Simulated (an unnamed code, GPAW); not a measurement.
# A Pt chain with an Au atom on top of one atom: relaxation, then transmission at several levels, part 2 of 4

How well does a Pt chain with an Au atom on top of one atom conduct once its atoms have relaxed, and how much do cheaper levels lose?

GPAW 26.7.0 and the unnamed code; unnamed-code plane waves; relaxation of the junction with the lead ends held (the session's first sound run).

So far. Step 2 (Relaxing the atoms): The relaxation lowered the energy of the cell by 0.837 eV.

### Step 3. Plane waves, PBE

A plane-wave run comes first: its basis does not favour the atoms, so it serves as the reference for the orbital bases.

This step: unnamed-code plane waves; Landauer transmission by layers, zero bias (unnamed code).

Input file input.yaml:

```yaml
crystal:
  lattice:
    - [9.0, 0.0, 0.0]
    - [0.0, 9.0, 0.0]
    - [0.0, 0.0, 40.8]
  atoms:
    - { symbol: Pt, position: [0.5, 0.5, 0.0294117647] }
    - { symbol: Pt, position: [0.5, 0.5, 0.0882352941] }
    - { symbol: Pt, position: [0.5, 0.5, 0.1470588235] }
    - { symbol: Pt, position: [0.5, 0.5, 0.2058823529] }
    - { symbol: Pt, position: [0.5, 0.5, 0.2647058824] }
    - { symbol: Pt, position: [0.5, 0.5, 0.3235294118] }
    - { symbol: Pt, position: [0.4550171371, 0.4734303101, 0.3830187443] }
    - { symbol: Pt, position: [0.5099691038, 0.4981273835, 0.4424507241] }
    - { symbol: Pt, position: [0.4109565751, 0.5616879074, 0.5000275491] }
    - { symbol: Au, position: [0.6176540275, 0.3720837768, 0.5000202345] }
    - { symbol: Pt, position: [0.5095618522, 0.4982719798, 0.5575846563] }
    - { symbol: Pt, position: [0.4545644478, 0.4740518815, 0.6170001173] }
    - { symbol: Pt, position: [0.5, 0.5, 0.6764705882] }
    - { symbol: Pt, position: [0.5, 0.5, 0.7352941176] }
    - { symbol: Pt, position: [0.5, 0.5, 0.7941176471] }
    - { symbol: Pt, position: [0.5, 0.5, 0.8529411765] }
    - { symbol: Pt, position: [0.5, 0.5, 0.9117647059] }
    - { symbol: Pt, position: [0.5, 0.5, 0.9705882353] }
kpoints:
  mp_grid: { grid: [1, 1, 2] }
hamiltonian:
  xc: pbe
scf:
  occupations: { method: fermi_dirac, width: 0.1 }
output:
  transmission:
    leads: [[0, 1]]
    e_range: [-2, 2]
    de: 0.025
    kmesh: [1, 1]
    reduced_basis: true
  write_potential: true
  write_density: true
  volumetric_format: npy
  elf: true
```

Started as:

```console
dft run input.yaml --threads 4 --pin off --max-ram 8192MiB --backend cpu --events-out ev --progress --plain --runs-dir out
```

Numbers of over 12 decimals in the logs are rounded to 6 here.

Log:

```text
[...]
Crystal: 18 atoms, lattice volume = 3304.800 Å³
Basis set: ecut = 420 eV, 64509 PW (Γ)
Bands: 195, of which v1, the nominal top of the filled ones, is band 163 counted from 1 (162 counted from 0)
Symmetry: 1 space group operations
[...]
k-points: 2
[...]
SCF iter   1: F=—  HF=-225996.595781 eV  |F-HF|=—  |Δ(HF+E_count)|=         —  Δρ=1.16e-2  dr2=5.61e1  ethr=1.77e-3  ⟨swp⟩=6.0  Hψ=1467  notcnv=0  defer=19
[...]
SCF iter  12: F=-225995.989092 eV  HF=-225995.989092 eV  |F-HF|=1.98e-8  |Δ(HF+E_count)|=   1.06e-7  Δρ=6.98e-7  dr2=3.36e-8  ethr=3.08e-11  ⟨swp⟩=16.5  Hψ=1201  notcnv=0
SCF 1 converged in 12 iterations: F = -225995.989092 eV  dr2 = 3.36e-8
[...]
transmission: 51 of 306 steps passed
transmission: 102 of 306 steps passed
[...]
transmission: 306 of 306 steps passed
WARN: The output density's exchange-correlation potential varies sharply where the density is thin. Do not read a vacuum level from v_tot or v_xc, or from such a field of the output density. On a cell that repeats whose density bears no net charge and no dipole along the vacuum's axis use v_es (v_loc + v_h of the components); under efield.dipole_correction with no amplitude use v_es + v_field, which holds any externa [...]
SCF converged after 12 iterations
Free energy (F): -225995.989092 eV
[...]
Internal energy: -225994.825803 eV  (E = F + TS)
E sigma→0 (E₀):  -225995.407448 eV
Entropy (-TS):   -1.163289 eV (-64.627 meV/atom)
Fermi energy:    -3.655909 eV
[...]
--- Band table (eV) ---
  k-point 0: bands = [... 159 lower, -3.8254, -3.8224, -3.7054, -3.6665, -3.5898, -3.5681, -3.4519, -3.4450, ... 28 higher]
  k-point 1: bands = [... 159 lower, -3.8306, -3.7736, -3.7071, -3.6278, -3.6216, -3.5522, -3.4675, -3.4419, ... 28 higher]
--- Transmission ---
  basis      : 717 plane waves across, 51 finite elements along
  points     : 1, standing for a mesh of 1 x 1
  filling    : by the input's occupations and mesh, since the crystals that have channels conduct as metals do. If one of these is a semiconductor, that mesh has misplaced its level
  energies   : 161 from -2.000000 to 2.000000 eV about the Fermi level, 0.025000 eV apart; the leads are filled to 0.000000 eV, and channels, transmission and decay are at 0.000000 eV
  crystal 0  : Pt1, at the sites [0, 1], period 2.4000 Å, over 28.80 Å; its Hamiltonian steps by up to 3.5 meV
    offset         : up to 0.0000 Å between an atom of the period and one for which it stands
    filled         : 7.3 meV under the level at which it is neutral
    channels       : 4.000000e0 a spin
    conductance    : 3.8262e14 S/m² at 300 K; may be off by some 0.0 % by where its bands' edges are placed, 0.0 % from the distance to neutral
  junction   : crystal 0 to crystal 0, 0.70 to 39.10 Å
    transmission   : 2.183457e0 a spin
    error estimate : 3.510737e-4 a spin from the reduction of the transverse basis, at the most 8.077626e-3 at -1.025000 eV
    conductance    : 2.0477e14 S/m² at 300 K (2.0479e14 on every other energy)
    error estimate : 0.0 % from the energy spacing and 0.0 % from band edges of the leads and from resonances (wavevectors taken as independent; lower de), 0.0 % from the reduction of the transverse basis, 1.1 % from the steps of its leads' Hamiltonians or their offsets (lay more layers), 1.2 % from the distance to neutral
    resistance     : 2.2700e-3 Ω µm² beyond half of each lead's own
```

Run time: 2.9 min. Hardware: 4 threads of Arm Neoverse V1, shared host; peak memory 5.5 GiB.

Numbers from this step:

```
lead level                                              : 0 eV from the Fermi level
transmission at the Fermi level (one spin)              : 2.183
open channels of the lead at the Fermi level (one spin) : 4
step of the potential along the lead                    : 3.5 meV
offset of the lead                                      : 0 Å
filling of the lead less its bulk value, in size        : 7.3 meV
conductance                                             : 2.141 G₀
```

One spin. The transmission, zone mean by energy, zero at the Fermi level:

```
energy (eV)  transmission, zone mean
    -2.0000                     1.80
    -1.7500                     1.47
    -1.5000                     1.65
    -1.2500                     2.61
    -1.0000                     4.14
    -0.7500                     3.93
    -0.5000                     3.00
    -0.2500                     2.47
     0.0000                     2.18
     0.2500                    0.925
     0.5000                    0.678
     0.7500                    0.467
     1.0000                    0.388
     1.2500                    0.961
     1.5000                    1.000
     1.7500                    1.000
     2.0000                    1.000
```

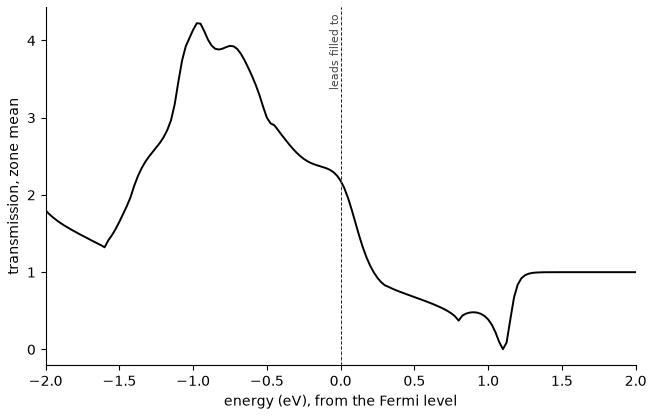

Transmission, zone mean against energy.

One spin. Table of open channels, zone mean by energy, zero at the Fermi level:

```
energy (eV)  open channels, zone mean
     -2.000                         3
     -1.800                         3
     -1.600                         4
     -1.400                         6
     -1.200                         6
     -1.000                         6
     -0.800                         6
     -0.600                         6
     -0.400                         4
     -0.200                         4
      0.000                         4
      0.200                         4
      0.400                         3
      0.600                         3
      0.800                         1
      1.000                         1
      1.200                         1
      1.400                         1
      1.600                         1
      1.800                         1
      2.000                         1
```

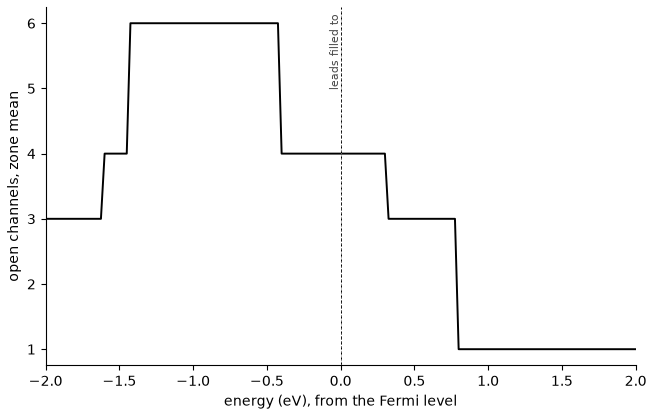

Open channels, zone mean, plotted against energy.

Crystal 0, spin -, k parallel (0, 0); distinct values, listed up to 1.5 1/Å. Im kz of the slowest decaying states against energy, zero at the Fermi level:

```
energy (eV)  decay 1 (Å⁻¹)  decay 2 (Å⁻¹)  decay 3 (Å⁻¹)  decay 4 (Å⁻¹)
    -2.0000          0.387          0.613          0.613           1.40
    -1.7500          0.238          0.468          0.469           1.37
    -1.5000          0.217          0.218           1.35           1.35
    -1.2500           1.33           1.33           1.36           1.47
    -1.0000           1.30           1.30           1.33           1.44
    -0.7500           1.28           1.28           1.31           1.42
    -0.5000           1.25           1.25           1.28           1.40
    -0.2500          0.311          0.311           1.23           1.23
     0.0000          0.471           1.20           1.20           1.23
     0.2500          0.573          0.573           1.17           1.17
     0.5000          0.195          0.648          0.648           1.15
     0.7500          0.291          0.708           1.12           1.12
     1.0000          0.114          0.115          0.358          0.758
     1.2500          0.163          0.163          0.410          0.799
     1.5000          0.193          0.193          0.453          0.834
     1.7500          0.212          0.213          0.488          0.865
     2.0000          0.223          0.224          0.518          0.892
```

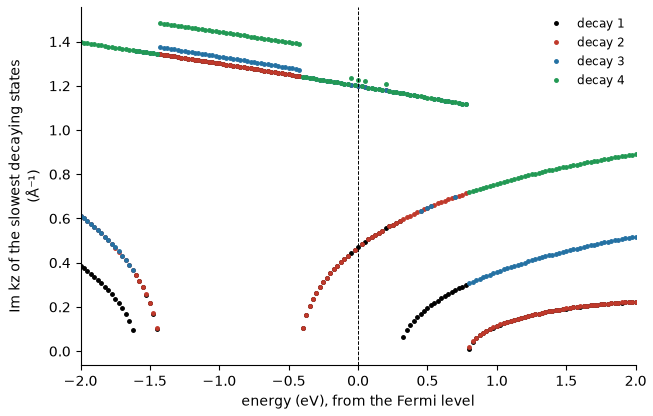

Im kz of the slowest decaying states, plotted against energy.

Crystal 0, spin -, k parallel (0, 0). Table of Re kz of states that move upwards by energy, zero at the Fermi level:

```
energy (eV)  channel 1 (Å⁻¹)  channel 2 (Å⁻¹)  channel 3 (Å⁻¹)  channel 4 (Å⁻¹)  channel 5 (Å⁻¹)  channel 6 (Å⁻¹)
     -2.000           -0.641           -0.641            0.726                -                -                -
     -1.500           -0.544           -0.543            0.196            0.779                -                -
     -1.000           -0.451           -0.451            0.483            0.615            0.616            0.839
     -0.500           -0.360           -0.359            0.651            0.921             1.08             1.08
      0.000           -0.264           -0.263            0.765             1.06                -                -
      0.500           -0.150           -0.149            0.839                -                -                -
      1.000            0.894                -                -                -                -                -
      1.500            0.941                -                -                -                -                -
      2.000            0.985                -                -                -                -                -
```

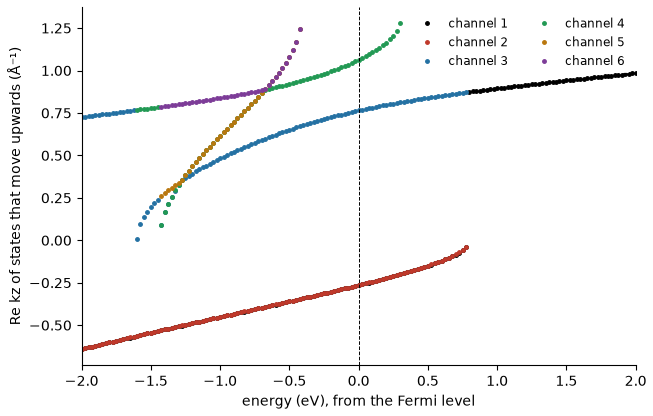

Re kz of states that move upwards, plotted against energy.

The electrostatic potential energy of an electron (with the applied field's), less the Fermi level, planar mean oscillates, so the rows of the table below give means over windows of 2.41 Å about each position, cut where the curve ends. Its first 14 maxima inside the range that stand out by 2 % of the span (Å: eV): 2.4: 5.71, 4.8: 5.71, 7.2: 5.71, 9.6: 5.69, 12.0: 5.68, 14.4: 5.64, 16.9: 5.51, 19.1: 4.95, 21.7: 4.95, 23.9: 5.51, 26.4: 5.64, 28.8: 5.68, 31.2: 5.69, 33.6: 5.71. Its first 14 minima: 1.1: 3.76, 3.5: 3.75, 6.0: 3.75, 8.4: 3.74, 10.8: 3.72, 13.2: 3.70, 15.6: 3.65, 18.1: 3.41, 20.4: 1.09, 22.7: 3.41, 25.2: 3.65, 27.6: 3.70, 30.0: 3.72, 32.4: 3.74.

Table of electrostatic potential energy of an electron (with the applied field's), less the Fermi level, planar mean by z; means over each step:

```
z (Å)  electrostatic potential energy of an electron (with the applied field's), less the Fermi level, planar mean (eV)
 1.21                                                                                                              4.76
 3.62                                                                                                              4.76
 6.03                                                                                                              4.76
 8.44                                                                                                              4.75
10.85                                                                                                              4.73
13.26                                                                                                              4.71
15.67                                                                                                              4.64
18.08                                                                                                              4.36
20.48                                                                                                              2.97
22.90                                                                                                              4.41
25.30                                                                                                              4.65
27.72                                                                                                              4.71
30.12                                                                                                              4.73
32.54                                                                                                              4.75
34.95                                                                                                              4.76
37.36                                                                                                              4.76
39.77                                                                                                              4.62
```

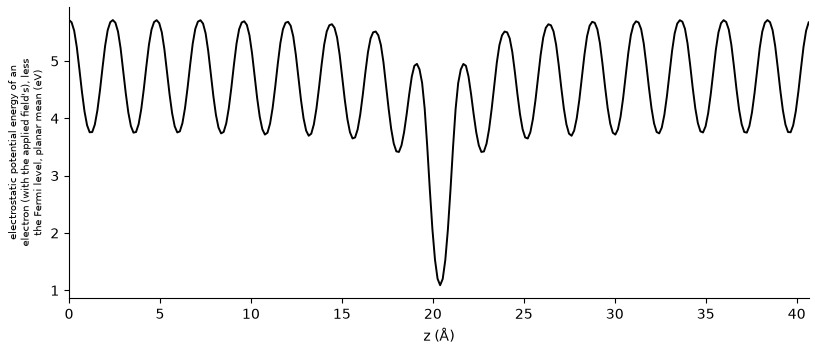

Electrostatic potential energy of an electron (with the applied field's), less the Fermi level, planar mean, plotted against z.

The valence density, planar mean oscillates, so the rows of the table below give means over windows of 2.41 Å about each position, cut where the curve ends. Its first 14 maxima inside the range that stand out by 2 % of the span (Å: e/Å³): 1.1: 0.197, 3.5: 0.197, 6.0: 0.198, 8.4: 0.198, 10.8: 0.199, 13.2: 0.198, 15.6: 0.198, 18.0: 0.197, 20.4: 0.404, 22.8: 0.197, 25.2: 0.198, 27.6: 0.198, 30.0: 0.199, 32.4: 0.198. Its first 14 minima: 2.4: 0.0225, 4.8: 0.0225, 7.2: 0.0226, 9.6: 0.0226, 12.0: 0.0227, 14.4: 0.0213, 16.9: 0.0214, 19.1: 0.0315, 21.7: 0.0315, 23.9: 0.0214, 26.4: 0.0213, 28.8: 0.0227, 31.2: 0.0226, 33.6: 0.0226.

The valence density, planar mean by z; means over each step:

```
z (Å)  valence density, planar mean (e/Å³)
 1.21                               0.0923
 3.62                               0.0923
 6.03                               0.0923
 8.44                               0.0923
10.85                               0.0923
13.26                               0.0922
15.67                               0.0923
18.08                               0.0945
20.48                                0.186
22.90                               0.0937
25.30                               0.0923
27.72                               0.0923
30.12                               0.0923
32.54                               0.0923
34.95                               0.0923
37.36                               0.0923
39.77                                0.103
```

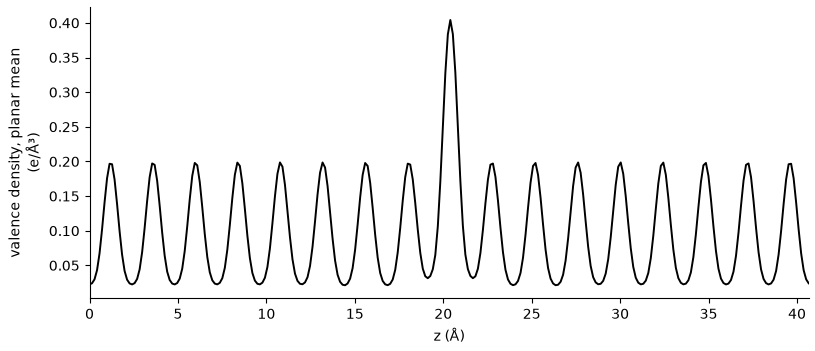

Valence density, planar mean, plotted against z.

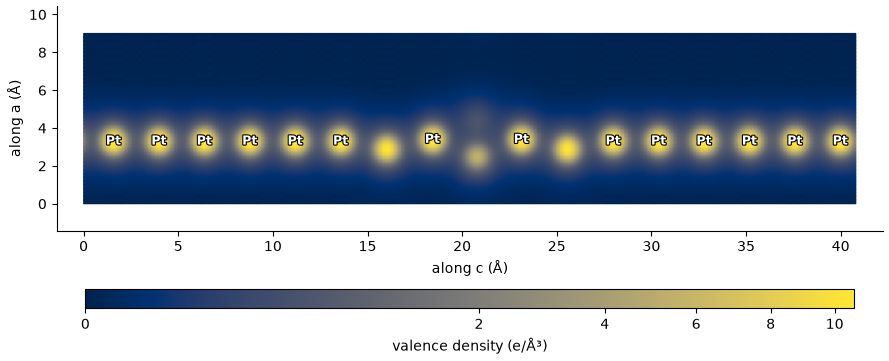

Valence density in the ca plane at fractional y = 0.498, with atoms of Pt within 0.2 Å of it. It is the smooth field of the valence electrons, not physical close to the nuclei. The colour scale is stretched toward low values.

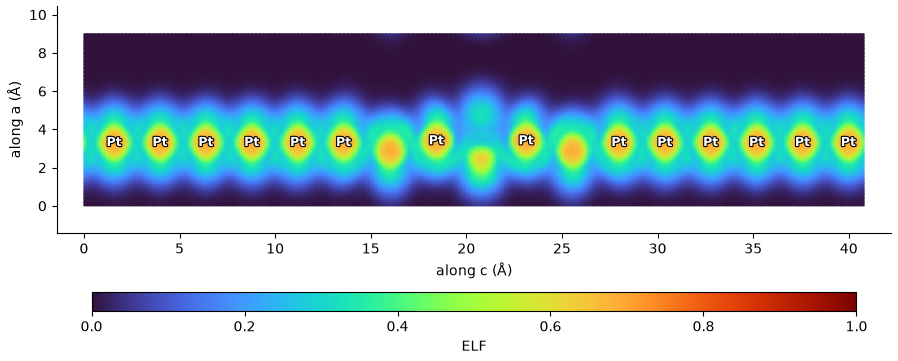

ELF in the ca plane at fractional y = 0.498, with atoms of Pt within 0.2 Å of it. It is the smooth field of the valence electrons, not physical close to the nuclei.

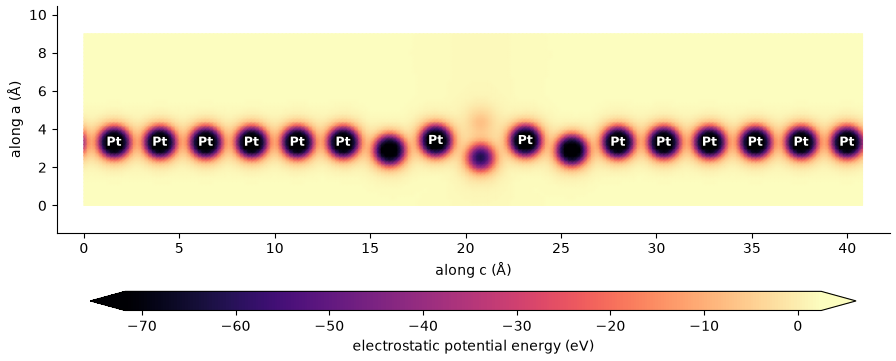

Electrostatic potential energy in the ca plane at fractional y = 0.498, with atoms of Pt within 0.2 Å of it. With pseudopotentials it is smooth inside the atoms' cores, unlike the true potential.

T at the Fermi level is 2.18 of 4 open channels a spin, without spin-orbit coupling, which is large for these atoms.

(Continued in part 3 of 4.)

[Logs are printed without paths, hosts, clocks, repeated set-up lines and the standing remarks that a program may print on its own settings, such as how far it seeks lower states.]

[Hosts, paths, dates, database ids (printed as entryN), source tags and the programs' standing remarks are cut or masked in the printed files.]
